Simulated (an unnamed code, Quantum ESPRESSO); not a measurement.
# Work function of Ca(100), 7 layers, part 3 of 6

How much energy does it take to lift an electron out of Ca(100), 7 layers, and how far do the settings matter?

Quantum ESPRESSO 7.5; plane-wave DFT, PBE, GBRV ultrasoft pseudopotentials; cross-check by the unnamed code with PAW datasets.

So far. Step 5 (Planar and running averages): Where the running mean is not flat inside, average.x's window, rounded to the grid, doesn't match the spacings there. Step 6 (Density by pp.x): The density integrates to 70.000 electrons, as the 70 of the input ask.

### Step 7. Projected density of states

Projections on atomic orbitals tell which layers and orbitals hold the states near the zero of energy.

pdos.in

```
&projwfc
  prefix = 'scf'
  outdir = './out'
  filpdos = 'pdos'
  Emin = -6.166
  Emax = 5.834
  DeltaE = 0.1
  ngauss = 0
  degauss = 0.01
/
```

Started as:

```console
> OMP_NUM_THREADS=1 mpirun -n 4 projwfc.x -in pdos.in > pdos.out
```

The program printed:

```text
[banner, memory and clock lines left out]
Program PROJWFC v.7.5 starts

          URL

     ./out/scf.save/

     IMPORTANT: XC functional enforced from input :
     Exchange-correlation= PBE
                           (   1   4   3   4   0   0   0)
     Any further DFT definition will be discarded
     Please, verify this is what you really want

     negative rho (up, down):  1.740E-05 0.000E+00

     Gaussian broadening (read from input): ngauss,degauss=   0    0.010000

     Calling projwave ....
     one sub-group per band group will be used

     linear algebra parallelized on   4 procs

  Problem Sizes
  natomwfc =           70
  nx       =           35
  nbnd     =           42
  nkstot   =           15
  npwx     =         3717
  nkb      =          126

     Atomic states used for projection
     (read from pseudopotential files):

     state #   1: atom   1 (Ca ), wfc  1 (l=0 m= 1)
     state #   2: atom   1 (Ca ), wfc  2 (l=1 m= 1)
     state #   3: atom   1 (Ca ), wfc  2 (l=1 m= 2)
     state #   4: atom   1 (Ca ), wfc  2 (l=1 m= 3)
     state #   5: atom   1 (Ca ), wfc  3 (l=0 m= 1)
     state #   6: atom   1 (Ca ), wfc  4 (l=2 m= 1)
     state #   7: atom   1 (Ca ), wfc  4 (l=2 m= 2)
     state #   8: atom   1 (Ca ), wfc  4 (l=2 m= 3)
     state #   9: atom   1 (Ca ), wfc  4 (l=2 m= 4)
     state #  10: atom   1 (Ca ), wfc  4 (l=2 m= 5)
     state #  11: atom   2 (Ca ), wfc  1 (l=0 m= 1)
     state #  12: atom   2 (Ca ), wfc  2 (l=1 m= 1)
     state #  13: atom   2 (Ca ), wfc  2 (l=1 m= 2)
     state #  14: atom   2 (Ca ), wfc  2 (l=1 m= 3)
     state #  15: atom   2 (Ca ), wfc  3 (l=0 m= 1)
     state #  16: atom   2 (Ca ), wfc  4 (l=2 m= 1)
     state #  17: atom   2 (Ca ), wfc  4 (l=2 m= 2)
     state #  18: atom   2 (Ca ), wfc  4 (l=2 m= 3)
     state #  19: atom   2 (Ca ), wfc  4 (l=2 m= 4)
     state #  20: atom   2 (Ca ), wfc  4 (l=2 m= 5)
     state #  21: atom   3 (Ca ), wfc  1 (l=0 m= 1)
     state #  22: atom   3 (Ca ), wfc  2 (l=1 m= 1)
     state #  23: atom   3 (Ca ), wfc  2 (l=1 m= 2)
     state #  24: atom   3 (Ca ), wfc  2 (l=1 m= 3)
     state #  25: atom   3 (Ca ), wfc  3 (l=0 m= 1)
     state #  26: atom   3 (Ca ), wfc  4 (l=2 m= 1)
     state #  27: atom   3 (Ca ), wfc  4 (l=2 m= 2)
     state #  28: atom   3 (Ca ), wfc  4 (l=2 m= 3)
     state #  29: atom   3 (Ca ), wfc  4 (l=2 m= 4)
     state #  30: atom   3 (Ca ), wfc  4 (l=2 m= 5)
     state #  31: atom   4 (Ca ), wfc  1 (l=0 m= 1)
     state #  32: atom   4 (Ca ), wfc  2 (l=1 m= 1)
     state #  33: atom   4 (Ca ), wfc  2 (l=1 m= 2)
     state #  34: atom   4 (Ca ), wfc  2 (l=1 m= 3)
     state #  35: atom   4 (Ca ), wfc  3 (l=0 m= 1)
     state #  36: atom   4 (Ca ), wfc  4 (l=2 m= 1)
     state #  37: atom   4 (Ca ), wfc  4 (l=2 m= 2)
     state #  38: atom   4 (Ca ), wfc  4 (l=2 m= 3)
     state #  39: atom   4 (Ca ), wfc  4 (l=2 m= 4)
     state #  40: atom   4 (Ca ), wfc  4 (l=2 m= 5)
     state #  41: atom   5 (Ca ), wfc  1 (l=0 m= 1)
     state #  42: atom   5 (Ca ), wfc  2 (l=1 m= 1)
     state #  43: atom   5 (Ca ), wfc  2 (l=1 m= 2)
     state #  44: atom   5 (Ca ), wfc  2 (l=1 m= 3)
     state #  45: atom   5 (Ca ), wfc  3 (l=0 m= 1)
     state #  46: atom   5 (Ca ), wfc  4 (l=2 m= 1)
     state #  47: atom   5 (Ca ), wfc  4 (l=2 m= 2)
     state #  48: atom   5 (Ca ), wfc  4 (l=2 m= 3)
     state #  49: atom   5 (Ca ), wfc  4 (l=2 m= 4)
     state #  50: atom   5 (Ca ), wfc  4 (l=2 m= 5)
     state #  51: atom   6 (Ca ), wfc  1 (l=0 m= 1)
     state #  52: atom   6 (Ca ), wfc  2 (l=1 m= 1)
     state #  53: atom   6 (Ca ), wfc  2 (l=1 m= 2)
     state #  54: atom   6 (Ca ), wfc  2 (l=1 m= 3)
     state #  55: atom   6 (Ca ), wfc  3 (l=0 m= 1)
     state #  56: atom   6 (Ca ), wfc  4 (l=2 m= 1)
     state #  57: atom   6 (Ca ), wfc  4 (l=2 m= 2)
     state #  58: atom   6 (Ca ), wfc  4 (l=2 m= 3)
     state #  59: atom   6 (Ca ), wfc  4 (l=2 m= 4)
     state #  60: atom   6 (Ca ), wfc  4 (l=2 m= 5)
     state #  61: atom   7 (Ca ), wfc  1 (l=0 m= 1)
     state #  62: atom   7 (Ca ), wfc  2 (l=1 m= 1)
     state #  63: atom   7 (Ca ), wfc  2 (l=1 m= 2)
     state #  64: atom   7 (Ca ), wfc  2 (l=1 m= 3)
     state #  65: atom   7 (Ca ), wfc  3 (l=0 m= 1)
     state #  66: atom   7 (Ca ), wfc  4 (l=2 m= 1)
     state #  67: atom   7 (Ca ), wfc  4 (l=2 m= 2)
     state #  68: atom   7 (Ca ), wfc  4 (l=2 m= 3)
     state #  69: atom   7 (Ca ), wfc  4 (l=2 m= 4)
     state #  70: atom   7 (Ca ), wfc  4 (l=2 m= 5)

[... projections of each state ...]
Lowdin Charges:

     Atom #   1: total charge =   9.7836, s =  3.1800,
     Atom #   1: total charge =   9.7836, p =  5.9910, pz=  1.9972, px=  1.9969, py=  1.9969,
     Atom #   1: total charge =   9.7836, d =  0.6126, dz2=  0.1178, dxz=  0.0792, dyz=  0.0792, dx2-y2=  0.1353, dxy=  0.2012,
     Atom #   2: total charge =   9.9036, s =  3.0659,
     Atom #   2: total charge =   9.9036, p =  5.9887, pz=  1.9962, px=  1.9963, py=  1.9963,
     Atom #   2: total charge =   9.9036, d =  0.8490, dz2=  0.2172, dxz=  0.1393, dyz=  0.1393, dx2-y2=  0.1449, dxy=  0.2083,
     Atom #   3: total charge =   9.8508, s =  3.0677,
     Atom #   3: total charge =   9.8508, p =  5.9893, pz=  1.9964, px=  1.9965, py=  1.9965,
     Atom #   3: total charge =   9.8508, d =  0.7938, dz2=  0.2106, dxz=  0.1257, dyz=  0.1257, dx2-y2=  0.1328, dxy=  0.1991,
     Atom #   4: total charge =   9.8484, s =  3.0697,
     Atom #   4: total charge =   9.8484, p =  5.9897, pz=  1.9966, px=  1.9965, py=  1.9965,
     Atom #   4: total charge =   9.8484, d =  0.7891, dz2=  0.2053, dxz=  0.1288, dyz=  0.1288, dx2-y2=  0.1278, dxy=  0.1984,
     Atom #   5: total charge =   9.8508, s =  3.0677,
     Atom #   5: total charge =   9.8508, p =  5.9893, pz=  1.9964, px=  1.9965, py=  1.9965,
     Atom #   5: total charge =   9.8508, d =  0.7938, dz2=  0.2106, dxz=  0.1257, dyz=  0.1257, dx2-y2=  0.1328, dxy=  0.1991,
     Atom #   6: total charge =   9.9036, s =  3.0659,
     Atom #   6: total charge =   9.9036, p =  5.9887, pz=  1.9962, px=  1.9963, py=  1.9963,
     Atom #   6: total charge =   9.9036, d =  0.8490, dz2=  0.2172, dxz=  0.1393, dyz=  0.1393, dx2-y2=  0.1449, dxy=  0.2083,
     Atom #   7: total charge =   9.7836, s =  3.1800,
     Atom #   7: total charge =   9.7836, p =  5.9910, pz=  1.9972, px=  1.9969, py=  1.9969,
     Atom #   7: total charge =   9.7836, d =  0.6126, dz2=  0.1178, dxz=  0.0792, dyz=  0.0792, dx2-y2=  0.1353, dxy=  0.2012,
     Spilling Parameter:   0.0154
```

Numbers from this step:

```
spilling of the projection : 0.0154
```

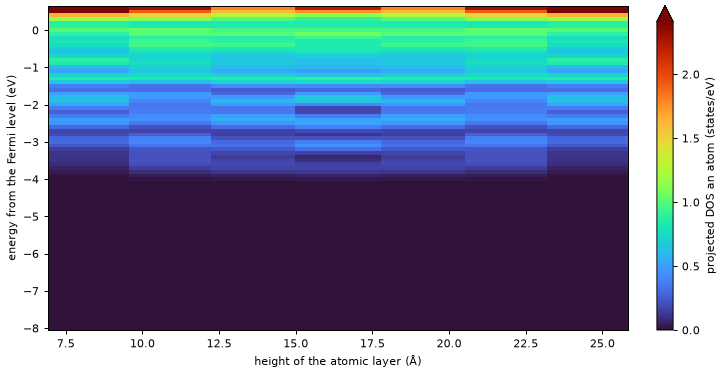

Projected DOS an atom over height of the atomic layer and energy from the Fermi level. Columns are the atomic layers from the bottom up.

The atomic orbitals miss 1.5 % of the occupied states; for empty states the projections can miss much more.

### Step 8. Ground state: open boundaries by the effective screening medium

The effective screening medium with bc1 puts vacuum on both sides and removes the images along the normal. The slab must sit about z = 0, symmetry is kept, and the .esm1 file holds the planar potential.

esm.in

```
&control
  prefix = 'esm'
  outdir = './out'
  pseudo_dir = './pseudo'
  calculation = 'scf'
  tprnfor = .true.
/
&system
  ibrav = 0
  nat = 7
  ntyp = 1
  ecutwfc = 40
  ecutrho = 200
  occupations = 'smearing'
  smearing = 'mv'
  degauss = 0.02
  assume_isolated = 'esm'
  esm_bc = 'bc1'
/
&electrons
  conv_thr = 1e-07
  mixing_beta = 0.4
  electron_maxstep = 120
  mixing_mode = 'local-TF'
/
ATOMIC_SPECIES
  Ca  40.0780  ca_pbe_v1.uspp.F.UPF
CELL_PARAMETERS angstrom
  3.94565583902094 0.00000000000000 0.00000000000000
  0.00000000000000 3.94565583902094 0.00000000000000
  0.00000000000000 0.00000000000000 32.74000000000000
ATOMIC_POSITIONS crystal
  Ca  0.000000000000 0.000000000000 -0.248662008700
  Ca  0.500000000000 0.500000000000 -0.168121215800
  Ca  0.000000000000 0.000000000000 -0.085216860100
  Ca  0.500000000000 0.500000000000 0.000000000000
  Ca  0.000000000000 0.000000000000 0.085216860100
  Ca  0.500000000000 0.500000000000 0.168121215800
  Ca  0.000000000000 0.000000000000 0.248662008700
K_POINTS automatic
  8 8 1 0 0 0
```

Started as:

```console
> OMP_NUM_THREADS=1 mpirun -n 4 pw.x -nk 4 -in esm.in > esm.out
```

The program printed:

```text
[banner, memory and clock lines left out]
Program PWSCF v.7.5 starts
[citation notice left out]

[...]
Message from routine setup:
[...]
bravais-lattice index     =            0
     lattice parameter (alat)  =       7.4562  a.u.
     unit-cell volume          =    3439.6454 (a.u.)^3
     number of atoms/cell      =            7
     number of atomic types    =            1
     number of electrons       =        70.00
     number of Kohn-Sham states=           42
     kinetic-energy cutoff     =      40.0000  Ry
     charge density cutoff     =     200.0000  Ry
     scf convergence threshold =      1.0E-07
     mixing beta               =       0.4000
     number of iterations used =            8  local-TF  mixing
     Exchange-correlation= SLA  PW   PBE  PBE
                           (   1   4   3   4   0   0   0)

     Effective Screening Medium Method
     Boundary Conditions: Vacuum-Slab-Vacuum
     total charge in unit cell        =   0.0000
     grid points for fit at edges     =        4

[...]
PseudoPot. # 1 for Ca read from file:
     ./pseudo/ca_pbe_v1.uspp.F.UPF
     Pseudo is Ultrasoft + core correction, Zval = 10.0
     Generated by new atomic code, or converted to UPF format
     Using radial grid of  845 points,  6 beta functions with:
                l(1) =   0
                l(2) =   0
                l(3) =   1
                l(4) =   1
                l(5) =   2
                l(6) =   2
     Q(r) pseudized with  8 coefficients,  rinner =    1.500   1.500   1.500
                                                       1.500   1.500

     atomic species   valence    mass     pseudopotential
     Ca               10.00    40.07800     Ca( 1.00)

     16 Sym. Ops., with inversion, found

[...]
number of k points=    15  Marzari-Vanderbilt smearing, width (Ry)=  0.0200
[...]
Dense  grid:   164307 G-vectors     FFT dimensions: (  36,  36, 288)

     Smooth grid:   117397 G-vectors     FFT dimensions: (  32,  32, 250)

     Initial potential from superposition of free atoms

     starting charge      69.9618, renormalised to      70.0000

     negative rho (up, down):  2.190E-05 0.000E+00
     Starting wfcs are   70 randomized atomic wfcs

     Self-consistent Calculation

     iteration #  1     ecut=    40.00 Ry     beta= 0.40
     Davidson diagonalization with overlap
     ethr =  1.00E-02,  avg # of iterations =  1.0

     Threshold (ethr) on eigenvalues was too large:
     Diagonalizing with lowered threshold

     Davidson diagonalization with overlap
     ethr =  6.70E-04,  avg # of iterations = 12.3

     total energy              =    -524.38705255 Ry
     estimated scf accuracy    <       0.65493511 Ry

     iteration #  2     ecut=    40.00 Ry     beta= 0.40
[...]
total energy              =    -524.26061007 Ry
     estimated scf accuracy    <       0.55636143 Ry

     iteration #  3     ecut=    40.00 Ry     beta= 0.40
[...]
c_bands:  1 eigenvalues not converged
[...]
total energy              =    -524.32558426 Ry
     estimated scf accuracy    <       0.07622645 Ry

     iteration #  4     ecut=    40.00 Ry     beta= 0.40
[...]
c_bands:  2 eigenvalues not converged
     c_bands:  3 eigenvalues not converged
     c_bands:  2 eigenvalues not converged
     c_bands:  2 eigenvalues not converged
[...]
total energy              =    -524.38660415 Ry
     estimated scf accuracy    <       0.18882765 Ry

     iteration #  5     ecut=    40.00 Ry     beta= 0.40
[...]
c_bands:  1 eigenvalues not converged
[...]
total energy              =    -524.40775433 Ry
     estimated scf accuracy    <       0.02668907 Ry

     iteration #  6     ecut=    40.00 Ry     beta= 0.40
[...]
c_bands:  1 eigenvalues not converged
     c_bands:  3 eigenvalues not converged
[...]
total energy              =    -524.41023865 Ry
     estimated scf accuracy    <       0.04318009 Ry

[...]
iteration # 26     ecut=    40.00 Ry     beta= 0.40
[...]
c_bands:  2 eigenvalues not converged
[...]
negative rho (up, down):  2.982E-05 0.000E+00

[...]
total energy              =    -524.41037126 Ry
     estimated scf accuracy    <       0.00000445 Ry

     iteration # 27     ecut=    40.00 Ry     beta= 0.40
[...]
negative rho (up, down):  4.141E-05 0.000E+00

[...]
total energy              =    -524.41035814 Ry
     estimated scf accuracy    <       0.00000290 Ry

     iteration # 28     ecut=    40.00 Ry     beta= 0.40
[...]
negative rho (up, down):  2.160E-05 0.000E+00

[...]
total energy              =    -524.41037464 Ry
     estimated scf accuracy    <       0.00000046 Ry

     iteration # 29     ecut=    40.00 Ry     beta= 0.40
[...]
negative rho (up, down):  1.739E-05 0.000E+00

[...]
End of self-consistent calculation

          k = 0.0000 0.0000 0.0000 ( 14797 PWs)   bands (ev):

   -45.3593 -45.3593 -44.8516 -44.8151 -44.8142 -44.6861 -44.6861 -26.3808
   -26.3808 -26.2750 -26.2750 -26.2750 -26.2750 -25.8618 -25.8103 -25.8065
   -25.8065 -25.7795 -25.7652 -25.7652 -25.7590 -25.7590 -25.6730 -25.6721
   -25.6367 -25.6367 -25.6366 -25.6366  -6.6679  -6.4323  -5.9939  -5.4033
    -4.7088  -3.9996  -3.4271  -2.2460  -2.2262  -2.1890  -2.1241  -1.8920
    -1.5631  -1.5560

          k = 0.0000 0.1250 0.0000 ( 14765 PWs)   bands (ev):

   -45.3587 -45.3587 -44.8509 -44.8144 -44.8137 -44.6856 -44.6856 -26.3799
   -26.3799 -26.2846 -26.2846 -26.2741 -26.2741 -25.8591 -25.8256 -25.8049
   -25.7989 -25.7880 -25.7704 -25.7674 -25.7641 -25.7588 -25.6718 -25.6715
   -25.6457 -25.6456 -25.6361 -25.6361  -6.4954  -6.2631  -5.8306  -5.2471
    -4.5602  -3.8591  -3.2887  -2.2217  -2.1899  -2.1344  -2.1332  -1.9245
    -1.6294  -1.5829

[...]
the Fermi energy is    -2.7521 ev

!    total energy              =    -524.41038065 Ry
     estimated scf accuracy    <       0.00000004 Ry
     smearing contrib. (-TS)   =      -0.00283735 Ry
     internal energy E=F+TS    =    -524.40754330 Ry

     The total energy is F=E-TS. E is the sum of the following terms:
     one-electron contribution =   12960.06974692 Ry
     hartree contribution      =   -6497.98027839 Ry
     xc contribution           =     -82.35437638 Ry
     ewald contribution        =   -6904.14263545 Ry

     convergence has been achieved in  29 iterations

     negative rho (up, down):  1.739E-05 0.000E+00

     Forces acting on atoms (cartesian axes, Ry/au):

     atom    1 type  1   force =     0.00000000    0.00000000   -0.00056655
     atom    2 type  1   force =     0.00000000    0.00000000    0.00085722
     atom    3 type  1   force =     0.00000000    0.00000000    0.00209281
     atom    4 type  1   force =     0.00000000    0.00000000    0.00000000
     atom    5 type  1   force =     0.00000000    0.00000000   -0.00209281
     atom    6 type  1   force =     0.00000000    0.00000000   -0.00085722
     atom    7 type  1   force =     0.00000000    0.00000000    0.00056655

     Total force =     0.003297     Total SCF correction =     0.000433
     SCF correction compared to forces is large: reduce conv_thr to get better values

[...]
```

Numbers from this step:

| Property | Result |
| --- | --- |
| Fermi energy | -2.752 eV |
| vacuum line at the lower end of the cell, over the Fermi level | 2.752 eV |
| vacuum line at the upper end of the cell, over the Fermi level | 2.752 eV |

The potential energy, planar mean oscillates, so the rows of the table below give means over windows of 2.72 Å about each position, cut where the curve ends. Its maxima inside the range that stand out by 2 % of the span (Å: eV): -6.8: 0.387, -4.2: 0.520, -1.4: 0.738, 1.4: 0.738, 4.2: 0.520, 6.8: 0.387. Its minima: -8.2: -9.52, -5.5: -9.11, -2.8: -9.18, 0.0: -9.30, 2.8: -9.18, 5.5: -9.11, 8.2: -9.52.

Electrostatic potential energy of an electron; zero at the Fermi level. The potential energy, planar mean by z; means over each step:

| z (Å) | potential energy, planar mean (eV) |
| --- | --- |
| -15.01 | 2.75 |
| -12.29 | 2.72 |
| -9.57 | -0.476 |
| -6.85 | -3.75 |
| -4.13 | -3.38 |
| -1.41 | -3.07 |
| 1.31 | -3.08 |
| 4.03 | -3.39 |
| 6.75 | -3.73 |
| 9.47 | -0.918 |
| 12.19 | 2.72 |
| 14.91 | 2.75 |

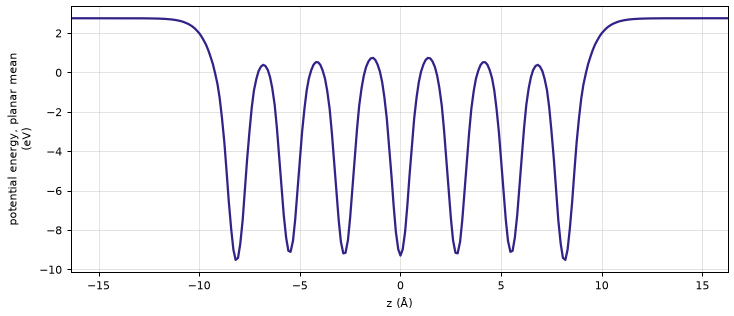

Potential energy, planar mean, plotted against z.

The vacuum levels are read from the outermost 0.7 Å of the cell on either side.

The run needed 29 iterations to bring the estimated error under 1e-07 Ry; the largest force on any atom, held or free, is 0.05 eV/Å.

The upper level is 2.752 eV against 2.751 eV from the periodic run.

(Part 3 of 6 ends here.)

[Logs are printed without paths, hosts, clocks, repeated set-up lines and the standing remarks that a program may print on its own settings, such as how far it seeks lower states.]

[Hosts, paths, dates, database ids (printed as entryN), source tags and the programs' standing remarks are cut or masked in the printed files.]

[Maps of the electrostatic potential energy from the unnamed code leave out the sawtooth potential of an applied field or a dipole correction, so their vacuum need not be flat; planar profiles and work functions include it.]
